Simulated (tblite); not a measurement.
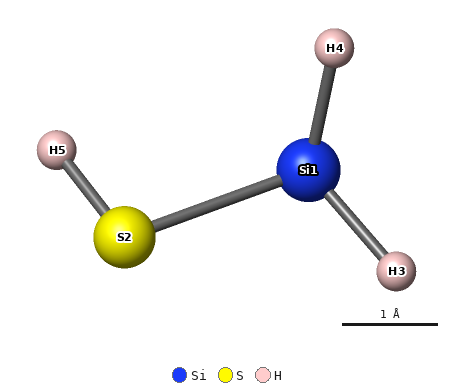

The input geometry (ball-and-stick view, seen on its broad side; atoms are numbered from 1 in the order of the input).

Run report: SiH3S, frequency calculation

The run: frequency calculation of SiH3S, multiplicity 2, SMILES [SiH2]S. Method and program: GFN2-xTB harmonic vibrations, gas phase (tblite 0.8.0).

### Input file
```
{"job": {"kind": "ir", "xc": "GFN2-xTB", "basis": "xTB"}, "charge": 0, "multiplicity": 2}
Si    -0.665046     0.071855     0.318933
S      1.235781    -0.679453    -0.350194
H     -1.625752    -0.966747     0.006089
H     -0.918697     1.368999    -0.287291
H      1.990958     0.211050     0.278094
```

The first line tells a small driver script what to run in tblite; the rest is the geometry in Å.

Run on 1 CPU thread, shared host.

Command:
```bash
OMP_NUM_THREADS=1 python <driver script> task.json out
```

### What the program printed
```
mode    cm-1     km/mol
  1     137.9     27.34
  2     490.0     40.90
  3     510.7     38.06
  4     554.8     68.30
  5     699.6    101.46
  6     743.2    152.14
  7    2318.9    235.37
  8    2375.9    265.54
  9    2451.4    117.28
ZPE 61.502  H(298)-E 75.379  G(298)-E -8.044 kJ/mol  S 279.80 J/(mol K)
```

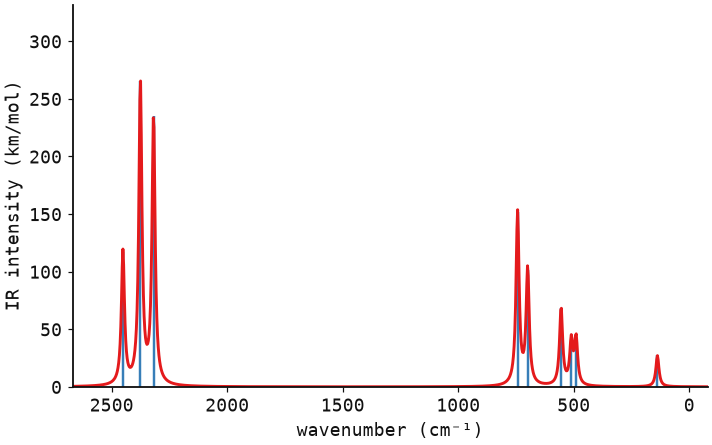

Harmonic infrared spectrum, unscaled: sticks (degenerate modes added up, dark ones marked on the axis) with a Lorentzian envelope of 16 cm⁻¹ full width, scaled to the tallest stick. 9 modes from 138 to 2451 cm⁻¹, none imaginary. The strongest line is at 2376 cm⁻¹ (266 km/mol). All modes, in cm⁻¹ (km/mol): 138 (27), 490 (41), 511 (38), 555 (68), 700 (101), 743 (152), 2319 (235), 2376 (266), 2451 (117).

### Summary

- outcome: converged
- total energy: −175.9647 eV
- zero-point energy: 14.6990 kcal/mol
- peak memory: 0.19 GiB

Timing: the GFN2-xTB harmonic vibrations run behind this (5 atoms in its input) needed 0.14 s on one thread of Intel Xeon Platinum 8259CL. The machine was shared, so the time is rough.
